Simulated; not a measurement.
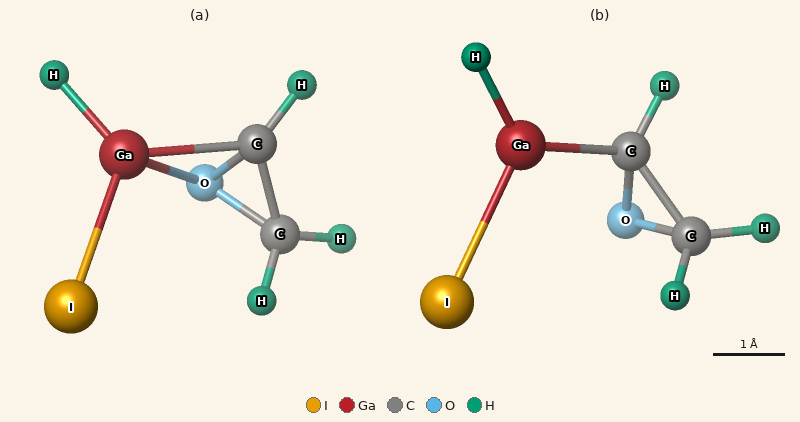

The structure of C2H4GaIO before (left) and after (right) a relaxation, at one scale.

The picture is a ball-and-stick view, seen at a tilt.

The start comes from GFN2-xTB.

Level of theory: RKS PBE0-D4/def2-TZVP.

Input file:
```yaml
crystal:
  periodic: [false, false, false]
  atoms:
    - {symbol: I, position_ang: [-2.485050, 1.844550, 0.299160]}
    - {symbol: Ga, position_ang: [-0.021500, 1.520350, 0.088390]}
    - {symbol: C, position_ang: [0.748070, -0.267300, 0.504130]}
    - {symbol: C, position_ang: [-0.181560, -1.255210, -0.036750]}
    - {symbol: O, position_ang: [0.395230, -0.356940, -0.943120]}
    - {symbol: H, position_ang: [0.884830, 2.580230, -0.554160]}
    - {symbol: H, position_ang: [1.760220, -0.635580, 0.678000]}
    - {symbol: H, position_ang: [0.154270, -2.280010, -0.163570]}
    - {symbol: H, position_ang: [-1.254500, -1.150090, 0.127910]}
basis:
  gaussian: {orbitals: def2-TZVP}
hamiltonian: {xc: pbe0, dispersion: d4}
relax: {f_tol: 0.005, max_steps: 150}
```

Command:
```bash
dft run in.yaml --threads 4 --pin off --events-out ev --progress --plain --max-ram 10444MiB
```

Q: What changed between the two?

A: H6 moves most after the best rigid fit: 1.15 Å. Largest moves by element: H 1.15 Å, O 0.72 Å, C 0.64 Å, I 0.63 Å, Ga 0.15 Å. Near-neighbour distances that change, for instance: Ga2–O5 2.182 → 2.895 Å, C3–O5 1.492 → 1.433 Å, Ga2–C3 1.990 → 1.965 Å, Ga2–H6 1.535 → 1.560 Å. Among the angles between lasting bonds that change: Ga2–C3–O5 76.1° → 116.0°, Ga2–C3–H7 134.0° → 118.8°, Ga2–C3–C4 106.5° → 120.3°. After 19 accepted moves (20 points after the start) the energy has fallen by 5.54 kcal/mol. The largest force component goes from 1.2 to 0.0039 eV/Å. The line search rejected the trial step at point 17 of the run, counted from 0.

The PBE0-D4/def2-TZVP relaxation behind this (9 atoms in its input) took 1.8 min on 4 threads of Arm Neoverse V1. The host was shared, and the program was a development build.
